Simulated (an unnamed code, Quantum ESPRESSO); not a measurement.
# F-CC-F chair, 1 layer against a metal electrode: the electrode's level over the Fermi level at a withheld member of a series

How the rows were computed: Quantum ESPRESSO 7.5, PBE, GBRV ultrasoft. The slab is relaxed neutral under PBE-D3(BJ), then held. ESM with bc3: vacuum below and a metal electrode about 6 Å above the top atoms. Fermi-Dirac smearing of 0.004 Ry and a dense mesh. Charges are set per cell from the starting area. The series steps the charge of the slab (positive: electrons removed).

| charge of the slab | electrode's level over the Fermi level (eV) |
| --- | --- |
| 1 ×10¹³ e/cm² | 8.780 |
| 2 ×10¹³ e/cm² | 9.793 |
| 3 ×10¹³ e/cm² | 10.793 |
| 4.5 ×10¹³ e/cm² | 12.282 |
| 7 ×10¹³ e/cm² | 14.748 |
| 8 ×10¹³ e/cm² | 15.733 |

To predict: What is the electrode's level over the Fermi level at 6 ×10¹³ e/cm²?

**Fit.** The rows at 4.5 ×10¹³ e/cm² and 7 ×10¹³ e/cm² give a slope of (14.748 − (12.282))/(7 − (4.5)) = 0.9864, so a straight line gives 13.762 eV. A parabola through these and the row at 3 ×10¹³ e/cm² gives 13.764 eV.

**The withheld run.** 13.763 eV. The line misses by −0.001 and the parabola by +0.001 eV. Both misses are under 5 % of the step from the nearer row.

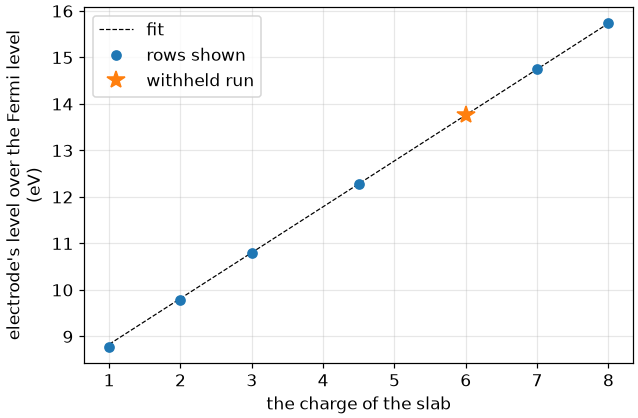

The rows shown, the fit and the withheld run.

**Limits.** Vacuum fills the gap; ions don't answer the charge; added electrons can spill towards the electrode at the most negative charges. Charges count on the starting cell, which the relaxation changed by some per cent. Members without a usable value, or on the other side of zero field or charge, are not listed.

Measured cost of this study's runs, whether or not they are used above (Quantum ESPRESSO's pw.x, SCF, PBE, CF, 4 atoms, k-mesh 36×36×1, cutoff 40 Ry): 10 runs, 35 to 46 s each, on 4 MPI ranks of Arm Neoverse V1, shared host.
